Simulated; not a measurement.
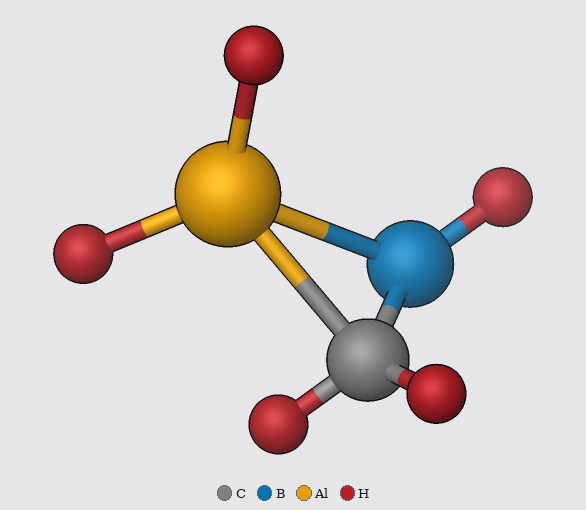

State: neutral, doublet. The geometry was computed by an optimisation with PBE-D4/def2-SVP. No frequency run is at hand to confirm it as a minimum. Level of theory: UKS PBE-D4/def2-SVP.

### What is the dispersion correction?

−11.6 kJ/mol.

### Estimate the ⟨S²⟩ of the determinant.

0.752.

### Estimate the dipole moment.

1.08 D.

Timing: a run of the calculation behind this (8 atoms in its input) needed 76 s (wall time) on 2 threads of Arm Neoverse V1. The host was shared, and the program was a development build.
